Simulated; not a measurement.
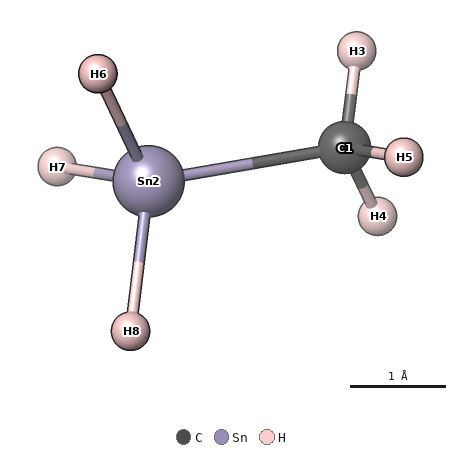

Fig. 1: The structure as given in the input (ball-and-stick view, seen at a tilt; atoms are numbered from 1 in the order of the input). Sticks mark near contacts. Bond lengths as drawn: C–H 1.10 Å, C–Sn 2.15 Å and H–Sn 1.71 Å.

# Run report: CH₆Sn, single-point calculation

- system: CH₆Sn, SMILES [CH3][SnH3]
- method: HF/def2-TZVP, RHF, core potentials def2-TZVP

The geometry was optimised with wB97X-V/def2-SVP.

**The input**
```yaml
crystal:
  periodic: [false, false, false]
  atoms:
    - {symbol: C, position_ang: [1.093644, 0.367127, -0.110511]}
    - {symbol: Sn, position_ang: [-0.926427, -0.331519, 0.082741]}
    - {symbol: H, position_ang: [1.307485, 0.630501, -1.157831]}
    - {symbol: H, position_ang: [1.799908, -0.415335, 0.207171]}
    - {symbol: H, position_ang: [1.250553, 1.258681, 0.515977]}
    - {symbol: H, position_ang: [-2.017931, 0.887047, -0.417065]}
    - {symbol: H, position_ang: [-1.161778, -1.719358, -0.889156]}
    - {symbol: H, position_ang: [-1.253354, -0.734246, 1.712774]}
basis:
  gaussian: {orbitals: def2-TZVP}
hamiltonian: {xc: hf}
```

Run as:
```bash
dft run input.yaml --threads 1 --pin off --max-ram 3480MiB --events-out events.jsonl --progress --plain --runs-dir runs
```

**The program's output**
```
Functional definition: HF
  name "HF"
  exchange = exact_x
  correlation = 0
1025 factors; their error is unknown
mean field evaluation 1: about -6928.5995 eV, gradient 2.5e1 eV
mean field evaluation 2: about -6930.0370 eV, gradient 1.2e1 eV
mean field evaluation 4: about -6930.3854 eV, gradient 4.0e-1 eV
mean field evaluation 8: about -6930.6946 eV, gradient 6.8e-1 eV
mean field -6930.69504108 eV, -254.6983449660 hartree, gradient 2.4e-5 eV, S^2 0.000000; 0 other end points of the search recorded, 0 dependent functions left out
reference -6930.69504108 eV, -254.6983449660 hartree; 17, 17 occupied and 100, 100 virtual orbitals, 1025 factors
Total energy: -6930.69504108 eV, -254.6983449660 hartree
```

**Results in brief**

| quantity | value |
| --- | --- |
| outcome | converged |
| total energy | −254.698345 hartree |
| basis functions | 117 |
| SCF solution under orbital rotations | stable |
| hardware | 1 thread of Arm Neoverse N1, 24 GiB of memory available, shared host |
| wall time | 1.6 s |
| peak memory | 0.18 GiB |
